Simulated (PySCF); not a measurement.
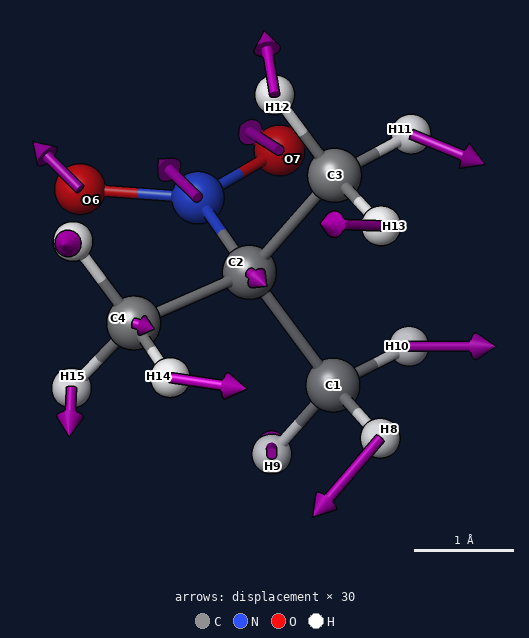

This is a relaxation of C₄H₉NO₂. The starting structure is drawn; purple arrows show the displacements, 30 times their true length. The two geometries are superimposed by the best rigid fit.

The picture is a ball-and-stick view, seen at a tilt.

The start comes from GFN2-xTB.

All numbers below come from PBE0-D3(BJ)/def2-SVP geometry optimisation, gas phase (PySCF 2.14.0, density-fitted response routines). 

Q: What did the optimiser do to the structure, and how much energy did it gain?

A: The energy falls by 0.90 kcal/mol in 4 geometry steps. The largest move after the best rigid fit is that of an H atom, 0.037 Å. Largest moves by element: H 0.037 Å, O 0.030 Å, N 0.028 Å, C 0.010 Å. Some distances before and after: C–N 1.500 → 1.537 Å, C–H 1.088 → 1.100 Å.

Run time: the PBE0-D3(BJ)/def2-SVP geometry optimisation behind this (16 atoms in its input) took 37 s (wall time) on one thread of Intel Xeon 6975P-C, with a peak memory of 0.59 GiB. The host was shared with other jobs, which can slow a run.
